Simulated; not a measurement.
## Electronic structure of C₃H₂FNSe (SMILES Fc1ncc[se]1) in real space

Input file:

```
crystal:
  periodic: [false, false, false]
  atoms:
    - { symbol: F, position_ang: [2.8387, 0.0276, 0.131] }
    - { symbol: C, position_ang: [1.494, 0.1845, 0.0863] }
    - { symbol: "N", position_ang: [0.6962, -0.8886, -0.0595] }
    - { symbol: C, position_ang: [-0.6389, -0.7321, -0.1038] }
    - { symbol: C, position_ang: [-1.1877, 0.5299, 0.0006] }
    - { symbol: Se, position_ang: [0.3375, 1.8106, 0.2005] }
    - { symbol: H, position_ang: [-1.2792, -1.5964, -0.2211] }
    - { symbol: H, position_ang: [-2.2606, 0.6645, -0.0341] }
basis:
  gaussian:
    orbitals: "6-31G*"
hamiltonian:
  xc: r2scan
output:
  orbitals: {}
```

Command:

```sh
python run_energy.py
```

Level of theory: SCF r2SCAN, Gaussian basis.

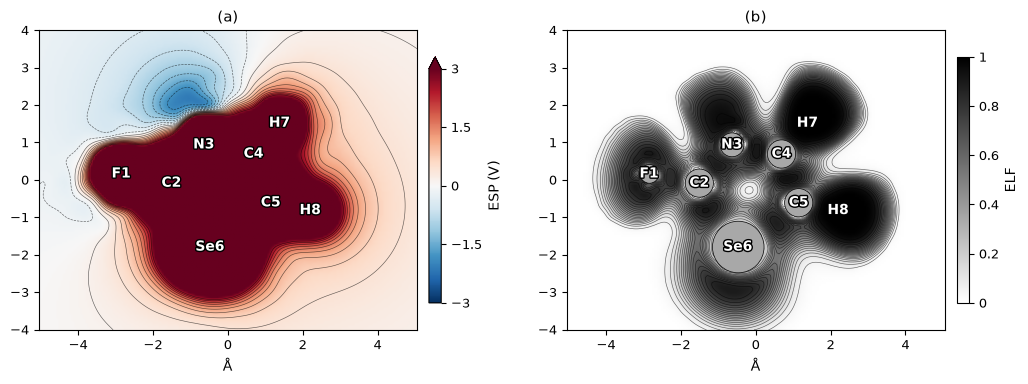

Figure 1. (a) electrostatic potential; (b) ELF on the molecular plane. Grey discs cover the atomic cores in the ELF map.

Q: Read the bonding off the picture.

A: The section cuts through F, C, N, Se and H sites. C–N (1.34 Å): the ELF peaks at about 0.90 between the atoms; localised, covalent bonding. C–F (1.35 Å): the ELF peaks at about 0.85 between the atoms (a polar covalent bond). C–C (1.38 Å): the ELF peaks at about 0.95 between the atoms; a covalent bond. C–Se (2.00 Å): the ELF peaks at about 0.90 between the atoms (a shared electron pair). C–H (1.08 Å): the ELF climbs to about 1 towards the hydrogen, as it does in any bond to H: an ordinary covalent bond to hydrogen. The ELF also peaks beside Se6, F1 and N3, away from the bonds: lone-pair regions. In this plane, outside the dense part of the molecule, the potential is most negative (−2.1 V) near N3.

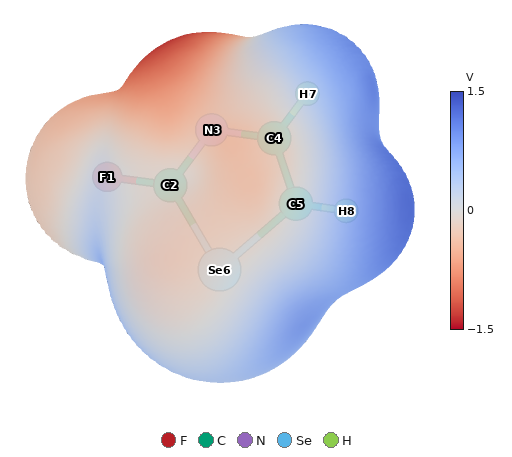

Figure 2. The molecular electrostatic potential painted on the density surface at 0.001 e/bohr³, seen at a tilt; the colour scale runs from red (negative) to blue (positive).

Q: Where is the surface potential most negative and most positive?

A: The most negative region (about −1.4 V) lies over N3, the most positive (about +1.2 V) over H8. N3 is a likely acceptor of a hydrogen bond.

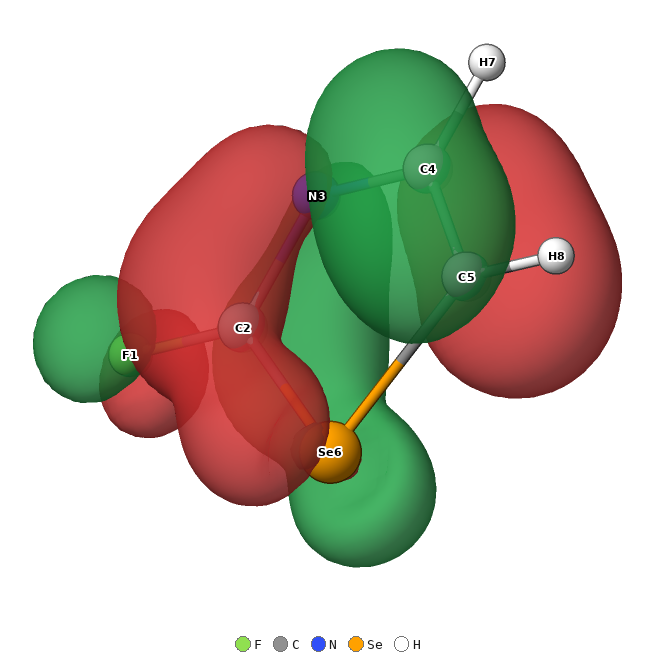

Figure 3. The HOMO at ±0.1 Å⁻³ᐟ² (green and red are the two phases), seen at an oblique angle.

Q: Describe this orbital and give its energy.

A: Its weight (Hirshfeld) is mainly on C5 (about 30 %), C4 (about 20 %), C2 (about 20 %), Se6 (about 10 %), N3 (about 10 %) and F1 (about 10 %); it changes sign across the molecular plane (π type); π-bonding across C2–N3, C2–Se6 and C4–C5; π-antibonding (a node) across F1–C2, N3–C4 and C5–Se6. Its energy is −6.16 eV.

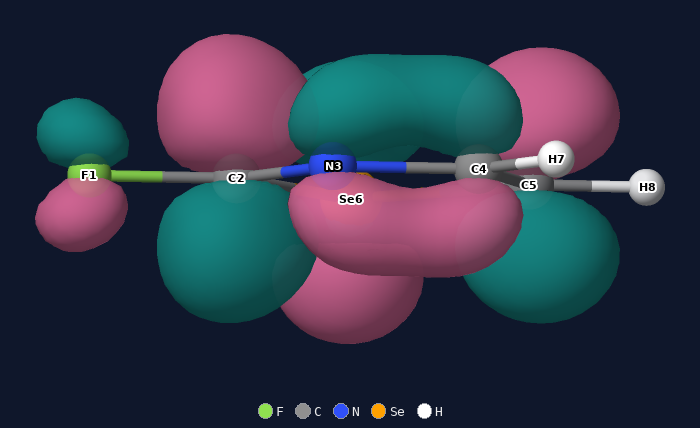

Figure 4. The LUMO at ±0.15 Å⁻³ᐟ² (teal and pink are the two phases), seen from one side.

Q: Describe this orbital and give its energy.

A: By Hirshfeld shares it lies mainly on C2 (about 30 %), C5 (about 20 %), Se6 (about 20 %), N3 (about 10 %), C4 (about 10 %) and F1 (about 5 %); it changes sign across the molecular plane (π type); π-bonding across N3–C4; π-antibonding (a node) across C2–N3, C2–Se6, C4–C5 and C5–Se6. Its energy is −2.00 eV.

Cost: the run behind this (8 atoms in its input) took 7.4 s of wall time on one thread of Arm Neoverse V1. The host was shared with other jobs. The program was a development build.
